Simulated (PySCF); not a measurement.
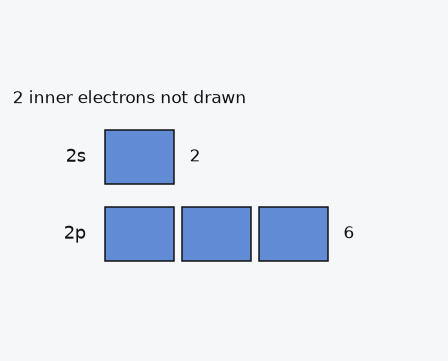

The outer shells of the nominal configuration: a box for each of the 2l + 1 orbitals, shaded by the share of the shell that is filled, with the electron count at the right.

**Atomic calculation, with input and output: F⁻**

F⁻, configuration 1s2 2s2 2p6, multiplicity 1. Computed at this level: unrestricted BLYP, dyall-acv3z, spin-free X2C-1e, Gaussian nucleus (PySCF).

## Key numbers

- outcome: converged; a filled orbital lies above zero
- total energy: −99.992545 hartree
- SCF iterations: 8
- hardware: 1 CPU thread, shared host
- CPU time: 0.86 s (integrals apart)

## Remarks

The highest filled orbital (2p, 1.45 eV) lies above zero. That is common for anions, where the functional's self-interaction leaves the outer electrons unbound; only the finite basis holds them, so such levels depend on it.

## The input
```python
from pyscf import gto, scf, dft, mp, cc
import basis_set_exchange as bse
mol = gto.M(atom="F 0 0 0", charge=-1, spin=0, symmetry="D2h",
            basis=gto.basis.parse(bse.get_basis("dyall-acv3z", elements=["F"], fmt="nwchem")),
            nucmod="G")
mf = dft.UKS(mol, xc="BLYP").sfx2c1e()
mf.irrep_nelec = {'Ag': (2, 2), 'B1u': (1, 1), 'B2u': (1, 1), 'B3u': (1, 1)}
mf.kernel()
```

The script is an equivalent of what the driver set up; the driver started from orbitals of its own, so the log can be shorter than this script's would be, and it computed the properties (radii, ⟨L²⟩, response) afterwards. It held the occupations shell by shell, which the script's counts by irreducible representation don't always enforce.

## Output (extracts)
```
damping factor = 0
level_shift factor = 0
DIIS = <class 'pyscf.scf.diis.CDIIS'>
diis_start_cycle = 1
diis_space = 10
diis_damp = 0
SCF conv_tol = 1e-09
SCF conv_tol_grad = None
number electrons alpha = 5  beta = 5
XC functionals = BLYP
    A. D. Becke.,  Phys. Rev. A 38, 3098 (1988)
    C. Lee, W. Yang, and R. G. Parr.,  Phys. Rev. B 37, 785 (1988)
    B. Miehlich, A. Savin, H. Stoll, and H. Preuss.,  Chem. Phys. Lett. 157, 200 (1989)
cycle= 1 E= -99.9647017661536  delta_E= 0.00862  |g|= 0.256  |ddm|= 0.296
cycle= 2 E= -99.835410599582  delta_E= 0.129  |g|= 0.715  |ddm|= 0.36
cycle= 3 E= -99.9867450644247  delta_E= -0.151  |g|= 0.12  |ddm|= 0.176
cycle= 4 E= -99.9925413056551  delta_E= -0.0058  |g|= 0.00323  |ddm|= 0.0607
cycle= 5 E= -99.9925444648186  delta_E= -3.16e-06  |g|= 0.000752  |ddm|= 0.000718
cycle= 6 E= -99.9925446722687  delta_E= -2.07e-07  |g|= 6.61e-05  |ddm|= 0.000304
cycle= 7 E= -99.9925446738274  delta_E= -1.56e-09  |g|= 4.48e-07  |ddm|= 2.84e-05
cycle= 8 E= -99.9925446738274  delta_E= -7.11e-14  |g|= 1.29e-08  |ddm|= 2.85e-07
converged SCF energy = -99.9925446738274  <S^2> = -3.5527137e-15  2S+1 = 1
```

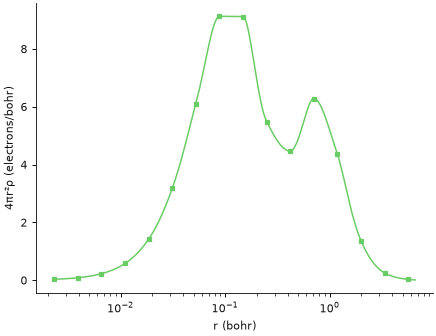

Spherically averaged radial density 4πr²ρ of the mean field; markers are the stored points, which are sparse, and the line is a monotone interpolation between them. The largest stored value is 9.12 electrons/bohr at r = 0.088 bohr. Root-mean-square radii of the shells: 1s 0.205, 2s 1.15, 2p 1.63 bohr. That of 2p is set by the basis, since the level lies above zero.
